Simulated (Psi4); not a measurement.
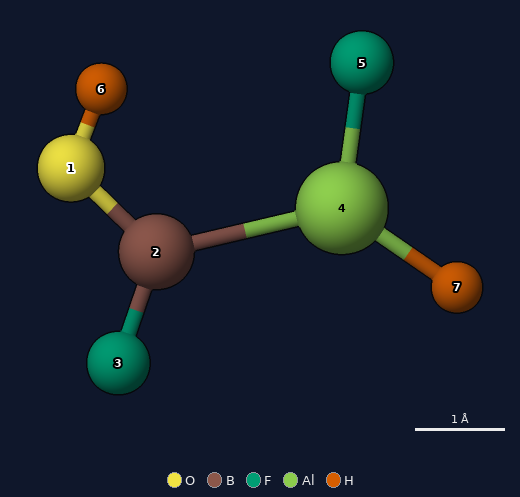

Figure 1. The structure as given in the input (ball-and-stick view, seen at a tilt; atoms are numbered from 1 in the order of the input). Sticks mark near contacts. Bond lengths as drawn: Al–B 2.15 Å, Al–F 1.66 Å, Al–H 1.58 Å, B–F 1.33 Å, B–O 1.35 Å and H–O 0.96 Å.

## Geometry relaxation of AlBH2OF2 (part 1 of 2)

System: AlBH2OF2, SMILES O[B](F)[AlH][F].
Method: B3LYP/6-31+G*, RKS (Psi4 1.11).

The geometry comes from this level: PBE0-D4/def2-TZVP.

### Input (albf2h2o_ase.py)
```python
import numpy as np
from ase.calculators.psi4 import Psi4
from ase.io import read
from ase.optimize import FIRE

mol = read('albf2h2o.xyz')
calc = Psi4(atoms=mol, method='b3lyp', basis='6-31+G*', memory='1600MB', num_threads=1, charge=0, multiplicity=1, label='albf2h2o')
mol.calc = calc

opt = FIRE(mol)
done = opt.run(fmax=0.01, steps=60)
print('converged:', done)
for s, p in zip(mol.symbols, mol.positions):
    print(f'{s:2s} {p[0]:12.6f} {p[1]:12.6f} {p[2]:12.6f}')
```

### File albf2h2o.xyz
```
7
AlBF2H2O
O      0.462300    -0.166500     1.769000
B      0.511800    -0.675600     0.519100
F      1.170800    -1.824800     0.394500
Al    -0.411500     0.301600    -1.162100
F     -1.152700     1.713100    -0.697800
H     -0.019900     0.662300     1.825000
H     -0.499600    -0.078200    -2.693300
```

Machine: 1 thread of Intel Xeon (Granite Rapids), 64 GiB of memory available, shared host.

Command:
```bash
python albf2h2o_ase.py
```

### What the program printed
```
gradient() will perform analytic gradient computation.

   => Loading Basis Set <=

    Name: 6-31+G*
    Role: ORBITAL
    Keyword: BASIS

         ---------------------------------------------------------
                                   SCF
                              RKS Reference
                        1 Threads,   1525 MiB Core
         ---------------------------------------------------------

  ==> Geometry <==

    Molecular point group: c1
    Full point group: C1

    Geometry (in Angstrom), charge = 0, multiplicity = 1:

       Center              X                  Y                   Z               Mass
    ------------   -----------------  -----------------  -----------------  -----------------
         O            0.440981802533    -0.123202598717     1.815668031781    15.994914619570
         B            0.490740011157    -0.634929300204     0.559466626036    11.009305360000
         F            1.157661743729    -1.796015384399     0.439266714817    18.998403162730
         AL          -0.427493276541     0.330693915902    -1.132218813920    26.981538530000
         F           -1.176179815714     1.762246809234    -0.642581271630    18.998403162730
         H           -0.043077173119     0.713244667925     1.883196335267     1.007825032230
         H           -0.522430516797    -0.038857799897    -2.666205859724     1.007825032230

  Running in c1 symmetry.

  Rotational constants: A =      0.24116  B =      0.07196  C =      0.05542 [cm^-1]
  Rotational constants: A =   7229.93643  B =   2157.40243  C =   1661.58829 [MHz]
  Nuclear repulsion =  188.827223678661085

  Charge       = 0
  Multiplicity = 1
  Electrons    = 46
  Nalpha       = 23
  Nbeta        = 23

  ==> Algorithm <==

  SCF Algorithm Type is DF.
  DIIS enabled.
  MOM disabled.
  Fractional occupation disabled.
  Guess Type is SAD.
  Energy threshold   = 1.00e-08
  Density threshold  = 1.00e-08
  Integral threshold = 1.00e-12

  ==> Primary Basis <==

  Basis Set: 6-31+G*
    Blend: 6-31+G*
    Number of shells: 46
    Number of basis functions: 103
    Number of Cartesian functions: 103
    Spherical Harmonics?: false
    Max angular momentum: 2

  ==> DFT Potential <==

   => LibXC <=

    Version 7.1.2

   => Composite Functional: B3LYP <=

    B3LYP Hyb-GGA Exchange-Correlation Functional

    Deriv               =              1
    GGA                 =           TRUE
    Meta                =          FALSE

    Exchange Hybrid     =           TRUE
    MP2 Hybrid          =          FALSE

   => Exchange Functionals <=

    0.0800   Slater exchange
    0.7200         Becke 88

   => Exact (HF) Exchange <=

    0.2000               HF

   => Correlation Functionals <=

    0.1900   Vosko, Wilk & Nusair (VWN5_RPA)
    0.8100   Lee, Yang & Parr

   => LibXC Density Thresholds  <==

    XC_HYB_GGA_XC_B3LYP:  1.00E-15

   => Molecular Quadrature <=

    Radial Scheme          =       TREUTLER
    Pruning Scheme         =           NONE
    Nuclear Scheme         =       TREUTLER

    Blocking Scheme        =         OCTREE
    BS radius alpha        =              1
    Pruning alpha          =              1
    Radial Points          =             75
    Spherical Points       =            302
    Total Points           =         153221
    Total Blocks           =           1224
    Max Points             =            256
    Max Functions          =            100
    Weights Tolerance      =       1.00E-15

   => Loading Basis Set <=

    Name: (6-31+G* AUX)
    Role: JKFIT
    Keyword: DF_BASIS_SCF

  ==> Integral Setup <==

  DFHelper Memory: AOs need 0.052 GiB; user supplied 0.748 GiB.
  SCF_SUBTYPE=INCORE selected. In-core MEM_DF algorithm will be used.
  Using in-core AOs.

  ==> MemDFJK: Density-Fitted J/K Matrices <==

    J tasked:                   Yes
    K tasked:                   Yes
    wK tasked:                   No
    Memory [MiB]:               765
    Algorithm:                 Core
    Schwarz Cutoff:           1E-12
    Mask sparsity (%):       2.5262
    Fitting Condition:        1E-10

   => Auxiliary Basis Set <=

  Basis Set: (6-31+G* AUX)
    Blend: HEAVY-AUG-CC-PVDZ-JKFIT
    Number of shells: 170
    Number of basis functions: 604
    Number of Cartesian functions: 604
    Spherical Harmonics?: false
    Max angular momentum: 3

  Cached 100.0% of DFT collocation blocks in 0.370 [GiB].

  Minimum eigenvalue in the overlap matrix is 6.0722549773E-04.
  Reciprocal condition number of the overlap matrix is 6.6732746838E-05.
    Using symmetric orthogonalization.

  ==> Pre-Iterations <==

  SCF Guess: Superposition of Atomic Densities via on-the-fly atomic UHF (no occupation information).

   -------------------------
    Irrep   Nso     Nmo
   -------------------------
     A        103     103
   -------------------------
    Total     103     103
   -------------------------

  ==> Iterations <==

                           Total Energy        Delta E     RMS |[F,P]|

   @DF-RKS iter SAD:  -542.61380879468845   -5.42614e+02   0.00000e+00
   @DF-RKS iter   1:  -543.30340817601484   -6.89599e-01   8.39535e-03 ADIIS/DIIS
   @DF-RKS iter   2:  -542.69979107089478    6.03617e-01   1.50215e-02 ADIIS/DIIS
   @DF-RKS iter   3:  -543.57469948374296   -8.74908e-01   1.38014e-03 ADIIS/DIIS
   @DF-RKS iter   4:  -543.58236586875773   -7.66639e-03   7.15749e-04 ADIIS/DIIS
   @DF-RKS iter   5:  -543.58402522627341   -1.65936e-03   2.15168e-04 ADIIS/DIIS
   @DF-RKS iter   6:  -543.58420106643177   -1.75840e-04   3.87280e-05 DIIS
   @DF-RKS iter   7:  -543.58420913142436   -8.06499e-06   1.27461e-05 DIIS
   @DF-RKS iter   8:  -543.58420960154592   -4.70122e-07   4.76293e-06 DIIS
   @DF-RKS iter   9:  -543.58420969168833   -9.01424e-08   2.32256e-07 DIIS
   @DF-RKS iter  10:  -543.58420969198880   -3.00474e-10   3.99587e-08 DIIS
   @DF-RKS iter  11:  -543.58420969199631   -7.50333e-12   7.15101e-09 DIIS
  Energy and wave function converged.

  ==> Post-Iterations <==

   Electrons on quadrature grid:
      Ntotal   =   46.0000166583 ; deviation = 1.666e-05

    Orbital Energies [Eh]
    ---------------------

    Doubly Occupied:

       1A    -56.085814     2A    -24.721473     3A    -24.683134
       4A    -19.203897     5A     -6.841471     6A     -4.170758
       7A     -2.728582     8A     -2.722870     9A     -2.719448
      10A     -1.218211    11A     -1.151528    12A     -1.059529
      13A     -0.604992    14A     -0.531227    15A     -0.485440
      16A     -0.468163    17A     -0.456127    18A     -0.430596
      19A     -0.415950    20A     -0.412504    21A     -0.380603
      22A     -0.373673    23A     -0.291248

    Virtual:

      24A     -0.090432    25A     -0.023836    26A      0.003315
      27A      0.008803    28A      0.018936    29A      0.023139
      30A      0.043722    31A      0.049505    32A      0.067830
      33A      0.078667    34A      0.080112    35A      0.098825
      36A      0.119836    37A      0.161963    38A      0.179389
      39A      0.186938    40A      0.220157    41A      0.243120
      42A      0.245386    43A      0.253895    44A      0.264912
      45A      0.270142    46A      0.271247    47A      0.296129
      48A      0.300563    49A      0.309001    50A      0.323215
      51A      0.346003    52A      0.388049    53A      0.390622
      54A      0.423782    55A      0.430678    56A      0.468285
      57A      0.526774    58A      0.608631    59A      0.614663
      60A      0.660185    61A      0.696750    62A      0.753711
      63A      0.823291    64A      0.957990    65A      1.041724
      66A      1.123298    67A      1.126852    68A      1.168347
      69A      1.225249    70A      1.247382    71A      1.293135
      72A      1.494774    73A      1.517797    74A      1.544396
      75A      1.549421    76A      1.565193    77A      1.581185
      78A      1.603872    79A      1.623103    80A      1.663730
      81A      1.738917    82A      1.740051    83A      1.831327
      84A      1.849197    85A      1.864832    86A      1.931811
      87A      1.951723    88A      1.983113    89A      1.985600
      90A      2.058374    91A      2.087853    92A      2.200690
      93A      2.221905    94A      2.357117    95A      2.407209
      96A      2.565127    97A      2.675919    98A      2.898952
      99A      3.193836   100A      3.557339   101A      3.995281
     102A      5.158579   103A      5.427029

    Final Occupation by Irrep:
              A
    DOCC [    23 ]
    NA   [    23 ]
    NB   [    23 ]

  @DF-RKS Final Energy:  -543.58420969199631

   => Energetics <=

    Nuclear Repulsion Energy =            188.8272236786610847
    One-Electron Energy =               -1129.8360368658716197
    Two-Electron Energy =                 440.2526279224821337
    DFT Exchange-Correlation Energy =     -42.8280244272679269
    Empirical Dispersion Energy =           0.0000000000000000
    VV10 Nonlocal Energy =                  0.0000000000000000
    Total Energy =                       -543.5842096919963069

Computation Completed

Properties will be evaluated at   0.000000,   0.000000,   0.000000 [a0]

Properties computed using the SCF density matrix

 Multipole Moments:

 ------------------------------------------------------------------------------------
     Multipole            Electronic (a.u.)      Nuclear  (a.u.)        Total (a.u.)
 ------------------------------------------------------------------------------------

 L = 1.  Multiply by 2.5417464519 to convert [e a0] to [Debye]
 Dipole X            :          0.4108881           -0.5820894           -0.1712013
 Dipole Y            :         -0.7467717            0.9622926            0.2155209
 Dipole Z            :         -0.1874559           -0.0170221           -0.2044780
 Magnitude           :                                                    0.3428854

 ------------------------------------------------------------------------------------

	total time  =          5 seconds =       0.08 minutes

         ------------------------------------------------------------
                                   SCF GRAD
         ------------------------------------------------------------

  ==> Geometry <==

    Molecular point group: c1
    Full point group: C1

    Geometry (in Angstrom), charge = 0, multiplicity = 1:

       Center              X                  Y                   Z               Mass
    ------------   -----------------  -----------------  -----------------  -----------------
         O            0.440981802533    -0.123202598717     1.815668031781    15.994914619570
         B            0.490740011157    -0.634929300204     0.559466626036    11.009305360000
         F            1.157661743729    -1.796015384399     0.439266714817    18.998403162730
         AL          -0.427493276541     0.330693915902    -1.132218813920    26.981538530000
         F           -1.176179815714     1.762246809234    -0.642581271630    18.998403162730
         H           -0.043077173119     0.713244667925     1.883196335267     1.007825032230
         H           -0.522430516797    -0.038857799897    -2.666205859724     1.007825032230

  Nuclear repulsion =  188.827223678661085

  ==> Basis Set <==

  Basis Set: 6-31+G*
    Blend: 6-31+G*
    Number of shells: 46
    Number of basis functions: 103
    Number of Cartesian functions: 103
    Spherical Harmonics?: false
    Max angular momentum: 2

  ==> DFJKGrad: Density-Fitted SCF Gradients <==
```

The Psi4 run behind this (7 atoms in its input) took 3.6 min on one thread of Intel Xeon 6975P-C (Granite Rapids). The machine was shared, so the time is rough.
